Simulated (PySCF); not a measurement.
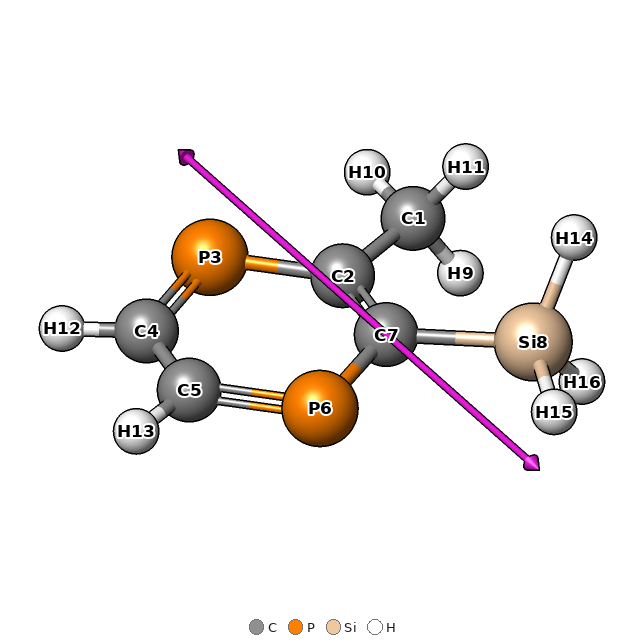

The double arrow shows the direction of the transition dipole to excited singlet state 4 (its length means nothing). The geometry was computed by an optimisation with GFN2-xTB. No frequency run is at hand to confirm it as a minimum. Method: TDDFT B3LYP/def2-SVPD, vertical, gas phase, core orbitals frozen in the response (PySCF 2.14.0).

Question: Where does the transition lie, and how strong is it?

Answer: 4.29 eV (289 nm), oscillator strength 0.12, mainly HOMO → LUMO (weight 0.65); transition dipole 2.66 D.

The geometry is semi-empirical. Around P, Si such bond lengths and angles can be off by a tenth of an ångström or more and by several degrees, and values that hang on the shape move with them.

Cost: the TDDFT B3LYP/def2-SVPD run behind this (16 atoms in its input) took 2.5 min (wall time) on one thread (processor not recorded).
